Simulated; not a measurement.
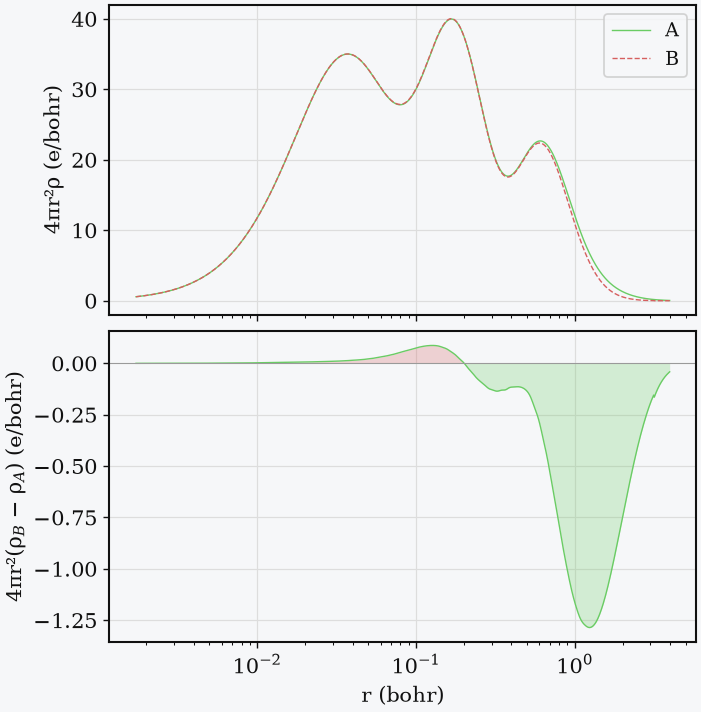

Two charge states of copper were computed: Cu³⁺ in [Ar] 3d8 (both spins equally filled); Cu⁺ in [Ar] 3d10. Level of theory: non-relativistic Kohn-Sham, SCAN, spin-polarised, spherical densities, point nucleus. Computed with the in-house radial solver.

The plot shows both radial densities and the radial density of run B less that of run A; on the logarithmic r axis, areas aren't charges.

Assign A and B and describe the change of the density.

Answer. A is Cu⁺ in [Ar] 3d10; B is Cu³⁺ in [Ar] 3d8 (both spins equally filled). B holds hardly more charge than A anywhere and 2.0 electrons fewer where it is negative (most at r = 1.2 bohr), a net change of −2. The energy of B less that of A is 61.0 eV.

Cost: two timed runs behind this took 0.12 s of wall time each, on one thread of AMD EPYC 7R43. The hosts were shared with other jobs, which can slow a run.
